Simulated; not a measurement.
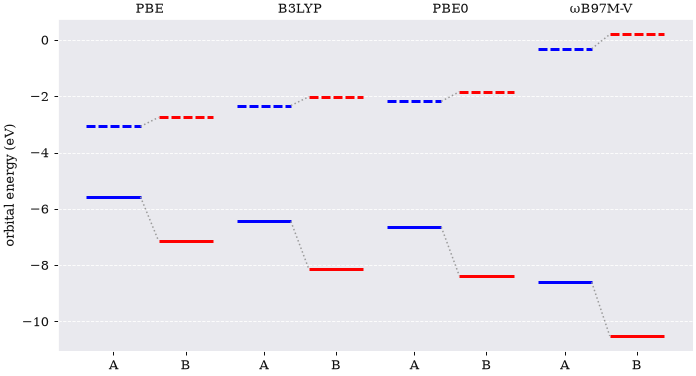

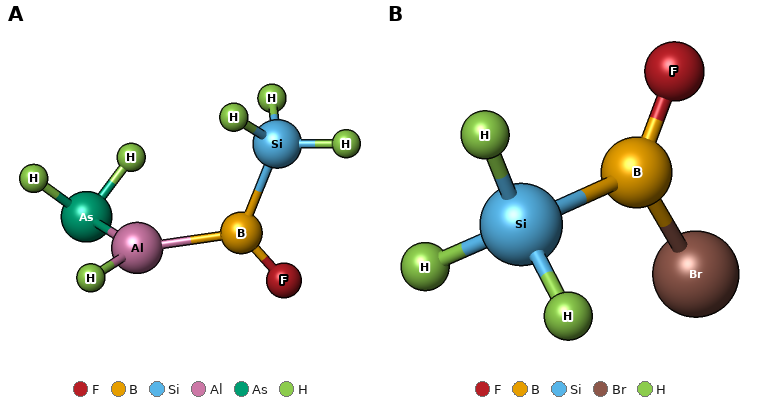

One change: A, AlBSiAsH₆F (SMILES F[B]([SiH3])[AlH][AsH2]), becomes B, BSiH₃BrF (SMILES FB([SiH3])Br). AlAsH₃ (bound through Al) on B is replaced by Br. HOMO (solid) and LUMO (dashed) computed in def2-TZVPP at PBE0-D4/def2-TZVP geometries, both minima by their frequencies, gas phase. Empty levels above zero depend strongly on the basis.

> What does the change do to HOMO and LUMO?

PBE: the HOMO falls by 1.56 eV, the LUMO rises by 0.32 eV, and the separation goes from 2.50 to 4.39 eV. B3LYP: the HOMO falls by 1.70 eV, the LUMO rises by 0.32 eV, and the separation goes from 4.12 to 6.14 eV. PBE0: the HOMO falls by 1.74 eV, the LUMO rises by 0.34 eV, and the separation goes from 4.47 to 6.54 eV. ωB97M-V: the HOMO falls by 1.91 eV, the LUMO rises by 0.51 eV, and the separation goes from 8.29 to 10.71 eV.

> Do the functionals agree on the effect?

They agree on the direction for both levels; the HOMO shift lies between −1.91 and −1.56 eV and the LUMO shift between 0.32 and 0.51 eV, while the separations themselves differ by up to 6.3 eV between functionals.

Caveats: one conformer of each flexible molecule.
